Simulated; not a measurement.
# Is the response still linear at 0.5 V/Å? 1T-PdTe2 under 1T-SrCl2, AB

The dipole of a slab grows in proportion to a weak field along its normal. Does the weak-field slope carry to a strong field?

How it was computed: unnamed code, plane waves with PAW datasets (the program's set soft_2), PBE-D3(BJ); atoms held at their relaxed places, 18 Å of vacuum, dipole correction, cell area 14.65 Å², 12×12 k-points, smearing 0.02585 eV. Without field the slab has a gap of 0.33 eV.

| run | field (V/Å) | dipole (e·Å) |
| --- | --- | --- |
| run 1 | −0.10 | −0.07380 |
| run 2 | 0.00 | 0.00030 |
| run 3 | 0.10 | 0.07445 |
| run 4 | 0.50 | ? |

Q: Estimate the withheld value from the rows shown.

A least-squares line through the 3 rows shown has slope 0.741250 and intercept 0.000317; no row lies more than 0.00002 e·Å off it. A perfect conductor with that slope would be 180.95 × 0.74125 / 14.65 = 9.16 Å thick. At 0.50 it gives 0.741250 × 0.50 + 0.000317 = 0.37094 e·Å, beyond the rows fitted. Rounding and scatter of the rows alone allow about ±0.00009 e·Å there.

The run itself gives 0.37245 e·Å: a miss of +0.00151 e·Å. That is under 1 % of the induced dipole, so the response is still linear.

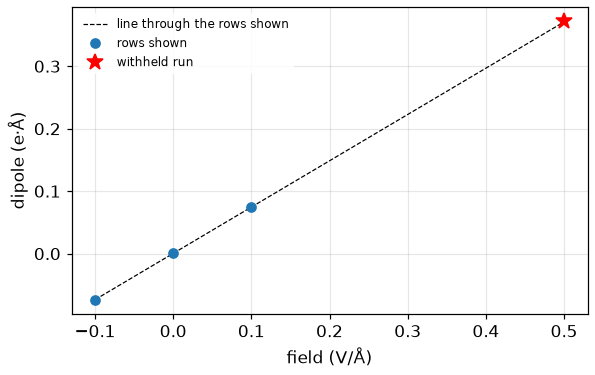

The fit and the withheld run.

Caveats: Ions are held, so this is the electronic response. Of the series that stay linear within 1 %, this collection keeps about one in seven, and it keeps all that bend. With a small gap or none the response hangs on mesh and smearing, which were not varied here. Spin-orbit coupling is left out, which changes the bands of elements this heavy.

Wall times in the study that this comes from, which may hold more runs than are used here (SrTe2PdCl2, 6 atoms, k-mesh 12×12×1, cutoff 420 eV), all on 4 threads of AMD EPYC 9R14 (Zen 4), shared host:

| run | level | runs | wall time |
| --- | --- | --- | --- |
| cell relaxation | PBE-D3(BJ) | 1 | 79 s |
| SCF, bands and DOS | PBE-D3(BJ) | 2 | 19 to 21 s each |
| SCF and bands | PBE-D3(BJ) | 3 | 13 s each |
| relaxation of atoms | PBE-D3(BJ) | 2 | 21 to 29 s each |
| SCF and bands | PBE, spin-orbit | 2 | 73 s to 1.8 min each |
